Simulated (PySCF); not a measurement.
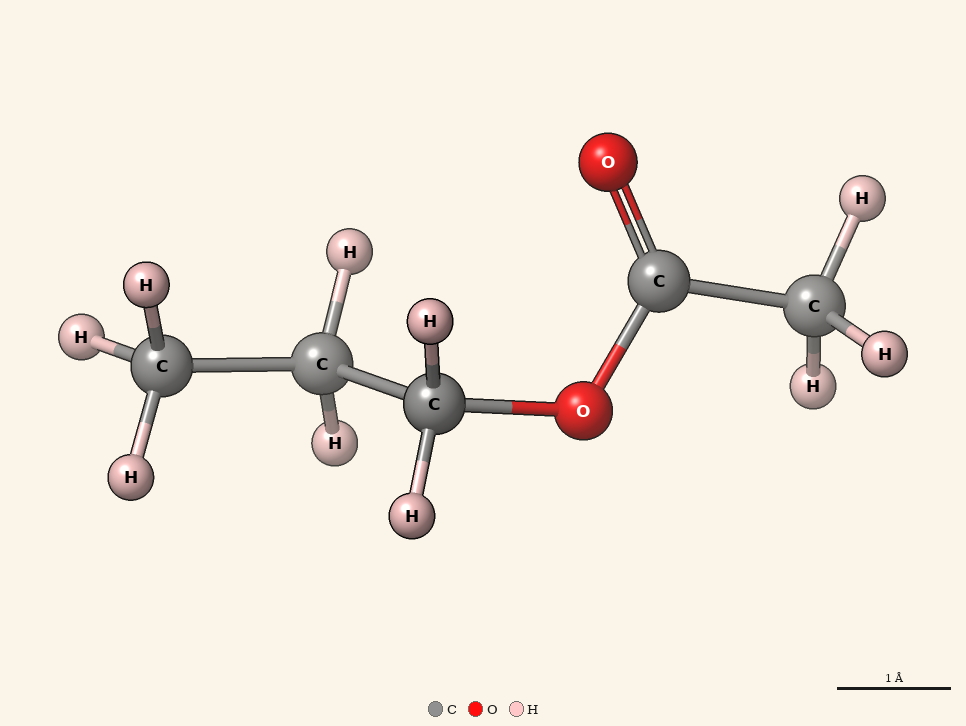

Atoms fade into the background with distance from the viewer. The computed structure is the end point of a PBE0-D3(BJ)/def2-SVP optimisation. No frequency run is at hand to confirm it as a minimum. Masses are those of the most abundant isotopes; constants are for the rigid equilibrium geometry.

Q: What kind of rotor is it, and what are its rotational constants in GHz?

A: An asymmetric top (C1): A = 6.93, B = 1.30, C = 1.21 GHz. Ray's parameter κ is −0.97, close to the prolate limit.

Time and hardware: the PBE0-D3(BJ)/def2-SVP geometry optimisation behind this (17 atoms in its input) took 64 s on one thread (processor not recorded).
